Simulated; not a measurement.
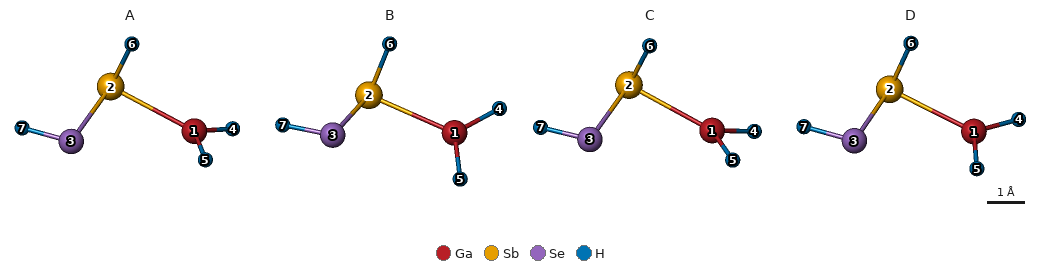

4 geometries from one relaxation of GaSbH4Se, in shuffled order. A ball-and-stick model, seen at a tilt.

The start comes from GFN2-xTB.

Method: RKS PBE0-D4/def2-TZVP. (force threshold 0.005 eV/Å; at most 150 steps)

Put them in the order of the run, from the start to the converged end.

Answer. C, A, D, B. They are steps 0, 3, 5, 13, at +18.1 kJ/mol, +4.11 kJ/mol, +2.39 kJ/mol relative to the last. Over 12 accepted moves (13 points after the start) the energy falls by 18.1 kJ/mol. The largest force component goes from 0.75 to 0.0048 eV/Å. The line search rejected the trial step at point 7 of the run, counted from 0. The atom that moves furthest after the best rigid fit is H4 (0.79 Å). Largest moves by element: H 0.79 Å, Se 0.31 Å, Sb 0.29 Å, Ga 0.09 Å. Among the contacts that change: Ga1–H4 1.629 → 1.572 Å, Ga1–H5 1.617 → 1.569 Å, Se3–H7 1.442 → 1.469 Å, Ga1–Sb2 2.648 → 2.623 Å. Bond angles that change, for instance: H4–Ga1–H5 106.9° → 121.5°, Sb2–Ga1–H5 131.0° → 120.6°, Se3–Sb2–H6 91.4° → 96.5°. Among other motions, groups turn about Ga1–Sb2 by about 45°.

Timing: the PBE0-D4/def2-TZVP relaxation behind this (7 atoms in its input) took 54 s (wall time) on 4 threads of Arm Neoverse V1. The command was `dft run in.yaml --threads 4 --pin off --events-out ev --progress --plain --max-ram 10444MiB`. The host was shared, and the program was a development build.
